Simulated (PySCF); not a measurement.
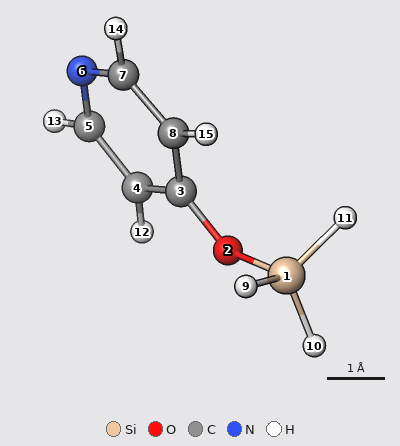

The structure as given in the input (ball-and-stick view, seen at a tilt; atoms are numbered from 1 in the order of the input). Bond lengths as drawn: C–C 1.38 to 1.39 Å, C–H 1.08 Å, C–N 1.32 Å, C–O 1.34 Å, H–Si 1.45 to 1.46 Å and O–Si 1.63 Å.

Excited-state calculation of C5H7NOSi

The run: excited-state calculation of C5H7NOSi. Method and program: TDDFT BP86/IGLO-II, vertical, gas phase, core orbitals frozen in the response (PySCF 2.14.0).

The geometry comes from this level: GFN2-xTB. It belongs to a series of runs on one base structure; here: BP86/IGLO-II; 25 states.

**Input**
```
{"job": {"kind": "uv", "xc": "BP86", "basis": "IGLO-II", "nstates": 25, "ntriplets": 0, "tda": false}, "charge": 0, "multiplicity": 1}
Si     2.733270     0.131471    -0.119272
O      1.327678    -0.691781    -0.210934
C      0.040109    -0.349260    -0.073380
C     -0.936609    -1.334380    -0.219014
C     -2.263331    -0.970187    -0.076749
N     -2.662188     0.261977     0.190734
C     -1.733684     1.192010     0.328485
C     -0.376372     0.948586     0.208044
H      2.893592     0.721152     1.210924
H      3.648389    -0.964467    -0.386188
H      2.771060     1.191856    -1.127680
H     -0.647001    -2.349619    -0.438043
H     -3.052020    -1.703224    -0.183552
H     -2.097952     2.187204     0.547835
H      0.350647     1.736651     0.326878
```

The first line tells a small driver script what to run in PySCF; the rest is the geometry in Å.

Command:
```bash
OMP_NUM_THREADS=1 python <driver script> task.json out
```

**Output**
```
coarse grid: 13544 points
cycle   1  E = -614.1952404908  dE =  1.214e+00  |g| = 8.226e-01  |ddm| = 3.412e+00
cycle   2  E = -613.8543600651  dE =  3.409e-01  |g| = 1.563e+00  |ddm| = 2.116e+00
cycle   3  E = -614.3060618011  dE = -4.517e-01  |g| = 2.598e-01  |ddm| = 1.588e+00
cycle   4  E = -614.3176628803  dE = -1.160e-02  |g| = 1.134e-01  |ddm| = 2.610e-01
cycle   5  E = -614.3203546322  dE = -2.692e-03  |g| = 4.488e-02  |ddm| = 1.085e-01
cycle   6  E = -614.3207500426  dE = -3.954e-04  |g| = 2.095e-02  |ddm| = 5.002e-02
cycle   7  E = -614.3208515257  dE = -1.015e-04  |g| = 5.696e-03  |ddm| = 2.193e-02
cycle   8  E = -614.3208601898  dE = -8.664e-06  |g| = 1.205e-03  |ddm| = 5.376e-03
final grid: 127776 points
cycle   9  E = -614.3246015419  dE = -7.849e-05  |g| = 9.426e-03  |ddm| = 4.107e-02
cycle  10  E = -614.3245161223  dE =  8.542e-05  |g| = 2.176e-02  |ddm| = 2.189e-02
cycle  11  E = -614.3246155693  dE = -9.945e-05  |g| = 2.889e-03  |ddm| = 1.796e-02
cycle  12  E = -614.3246175871  dE = -2.018e-06  |g| = 1.140e-03  |ddm| = 3.108e-03
cycle  13  E = -614.3246178361  dE = -2.490e-07  |g| = 3.833e-04  |ddm| = 1.032e-03
cycle  14  E = -614.3246179058  dE = -6.970e-08  |g| = 6.568e-05  |ddm| = 3.764e-04
cycle  15  E = -614.3246178533  dE =  5.249e-08  |g| = 3.379e-05  |ddm| = 7.356e-05
cycle  16  E = -614.3246179068  dE = -5.358e-08  |g| = 7.907e-06  |ddm| = 3.116e-05
cycle  17  E = -614.3246178877  dE =  1.917e-08  |g| = 3.219e-06  |ddm| = 8.087e-06
cycle  18  E = -614.3246178877  dE = -1.819e-12  |g| = 6.674e-07  |ddm| = 2.921e-06
```

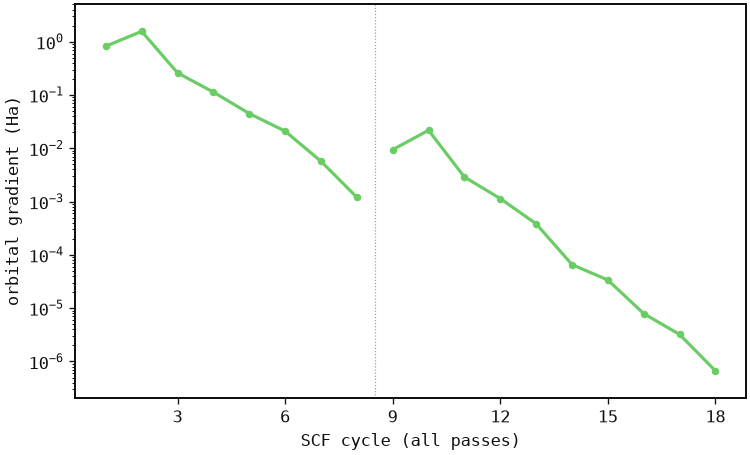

Convergence of the self-consistent field: orbital gradient against the SCF cycle. The dotted line marks the change from a coarse to the final integration grid. The first 8 cycles use a coarse grid, the final grid takes over at cycle 9, and the field converges after 18 cycles in all.

```
converged SCF energy = -614.3246178877

Static polarisability (au): isotropic 86.982, principal 53.410 92.351 115.186

Singlet excitations
state   eV       nm        f      main configurations
  1   4.4110    281.1   0.00001   H->L 0.94
  2   4.7179    262.8   0.00300   H->L+1 0.94
  3   5.0669    244.7   0.00913   H->L+2 0.98
  4   5.2642    235.5   0.00257   H-1->L 0.60, H-2->L+1 0.24, H-1->L+1 0.09
  5   5.6733    218.5   0.00020   H-1->L+2 1.00
  6   5.9002    210.1   0.10985   H-1->L+1 0.61, H-2->L 0.18, H-1->L 0.12
  7   5.9781    207.4   0.00018   H-2->L+2 1.00
  8   6.3481    195.3   0.00087   H->L+3 0.96
  9   6.4612    191.9   0.16082   H-2->L+1 0.53, H-1->L 0.19, H-4->L 0.15
 10   6.4655    191.8   0.00018   H-3->L 1.00
 11   6.5340    189.8   0.00086   H-3->L+1 1.00
 12   6.6284    187.0   0.01476   H->L+4 0.94
 13   6.7990    182.4   0.55469   H-2->L 0.56, H-1->L+1 0.14, H-4->L+1 0.09
 14   6.9410    178.6   0.00018   H->L+5 0.98
 15   6.9541    178.3   0.00059   H-1->L+3 0.98
 16   7.2014    172.2   0.02569   H-3->L+2 0.96
 17   7.2600    170.8   0.00390   H-2->L+3 0.58, H-1->L+4 0.42
 18   7.2658    170.6   0.01190   H-1->L+4 0.58, H-2->L+3 0.42
 19   7.3245    169.3   0.02237   H->L+6 0.91
 20   7.4257    167.0   0.12653   H-4->L 0.72
 21   7.4936    165.5   0.05400   H-4->L+1 0.54, H-1->L+5 0.32
 22   7.5591    164.0   0.00038   H-2->L+4 1.00
 23   7.6287    162.5   0.00494   H-5->L 0.98
 24   7.6668    161.7   0.07086   H->L+7 0.97
 25   7.6809    161.4   0.00021   H-5->L+1 0.98
```

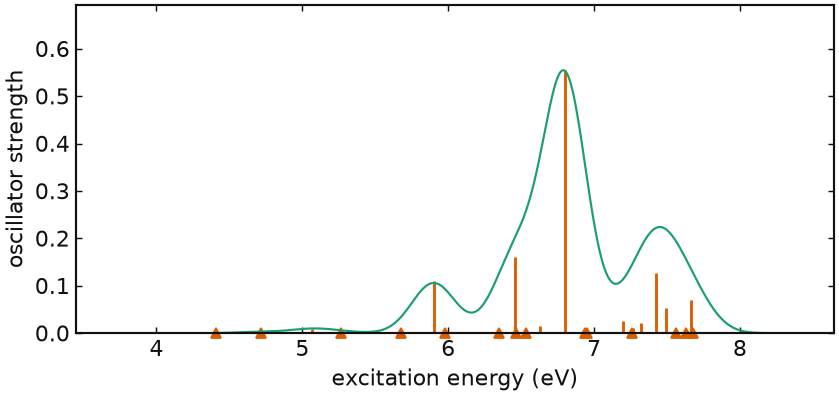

Computed excitations as sticks (degenerate states added up, dark ones marked on the axis), with a Gaussian envelope of 0.35 eV full width at half maximum, scaled to the tallest. Of the 25 states the lowest lies at 4.41 eV (f = 0.000); the strongest line is at 6.80 eV, or 182 nm (f = 0.555).

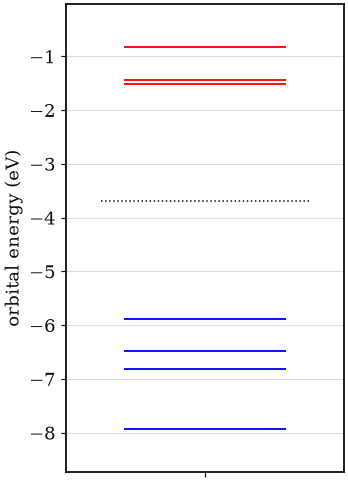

Orbital energies near the frontier; the dotted line parts filled from empty levels, and levels within 0.02 eV of each other stand side by side. Highest filled −5.89 eV, lowest empty −1.51 eV, 4.38 eV apart.

**Results in brief**

| quantity | value |
| --- | --- |
| outcome | converged |
| total energy | −614.324618 hartree |
| HOMO | −5.89 eV |
| LUMO | −1.51 eV |
| dipole moment | 2.65 D |
| mean polarisability | 86.98 a.u. |
| lowest excitation | 4.41 eV |
| hardware | 1 CPU thread, shared host |
| wall time | 64 s |
| peak memory | 0.76 GiB |

Settings chosen away from the usual ones: BP86/IGLO-II; 25 states.

Hardware: one thread of Intel Xeon Platinum 8488C. The machine was shared with other jobs.
